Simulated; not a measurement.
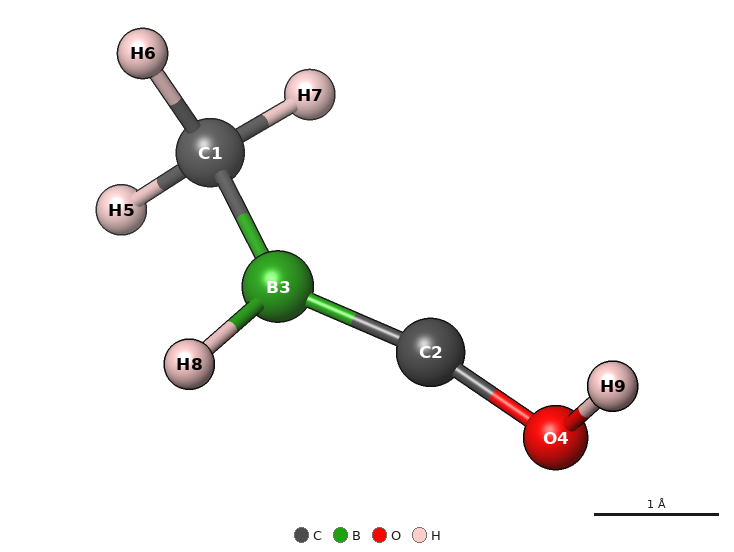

The view is orthographic, and the bar gives the scale. The computed structure is the end point of a PBE-D4/def2-SVP optimisation. No frequency run is at hand to confirm it as a minimum.

Reconstruct the coordinates (Å) as seen: x to the right, y up, z towards the viewer, origin at the mean of the atomic positions.

```xyz
9
C2H5BO
C   -0.86   0.87  -0.86
C    0.92  -0.75   0.53
B   -0.31  -0.22   0.15
O    1.94  -1.44   0.91
H   -1.58   0.40  -1.57
H   -1.41   1.67  -0.33
H   -0.06   1.34  -1.46
H   -1.03  -0.85   0.95
H    2.40  -1.02   1.68
```

Run time: a run of the calculation behind this (9 atoms in its input) took 13 s of wall time on 2 threads of Intel Xeon Platinum 8223CL. The host was shared, so the time is rough. The program was a development build.
